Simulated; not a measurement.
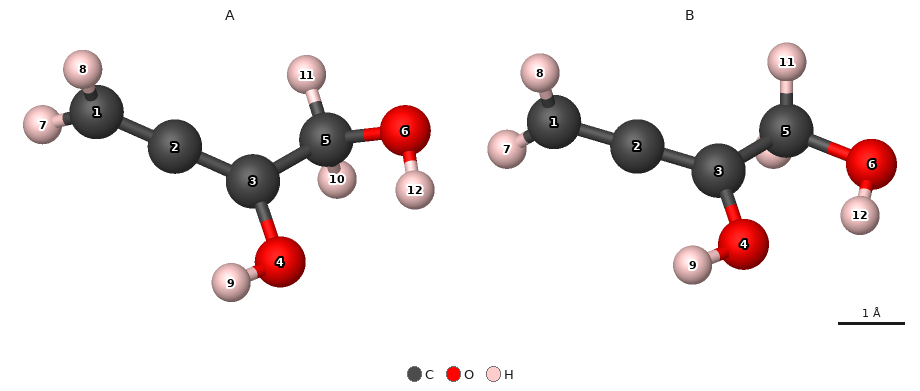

Two geometries of C4H6O2, drawn at one scale. One is the start of a relaxation, the other its converged end. A ball-and-stick model, seen from a free direction.

Computed with UHF/STO-3G. Set-up: collinear spin; force threshold 0.02 eV/Å; at most 40 steps.

**Which of the two is the end point?**

Structure A is the relaxed one. The run prepares the start of a later molecular dynamics calculation, from a guessed geometry. After 16 accepted moves (20 points after the start) the energy has fallen by 0.537 eV. Largest force component: 3.6 eV/Å at the start, 0.0067 eV/Å at the end. The line search rejected the trial steps at points 2, 11, 17, 19 of the run, counted from 0. The forces were under the threshold at step 14 (counted from 0), but the run went on from there. The largest move after the best rigid fit is that of O6, 0.65 Å. Largest moves by element: O 0.65 Å, H 0.60 Å, C 0.22 Å. Among the contacts that change: C3–O4 1.359 → 1.410 Å, O4–H9 1.035 → 0.989 Å, C1–H7 1.040 → 1.086 Å, C5–H11 1.060 → 1.093 Å. Bond angles that change, for instance: H7–C1–H8 123.4° → 115.9°, C2–C1–H8 115.0° → 122.0°, C2–C3–O4 118.5° → 124.3°. Among other motions, groups turn about C3–C5 by about 40°, C5–O6 by about 35°.

Limits of the set-up: STO-3G is a minimal basis, so the numbers are rough.

The run behind this (12 atoms in its input) needed 24 s of wall time on one thread of Arm Neoverse V1, with a peak memory of 0.1 GiB. Launch command: `dft run input.yaml --threads 1 --pin off --max-ram 2048MiB --backend cpu --events-out ev --progress --plain --runs-dir out`. The host was shared with other jobs. The program was a development build.
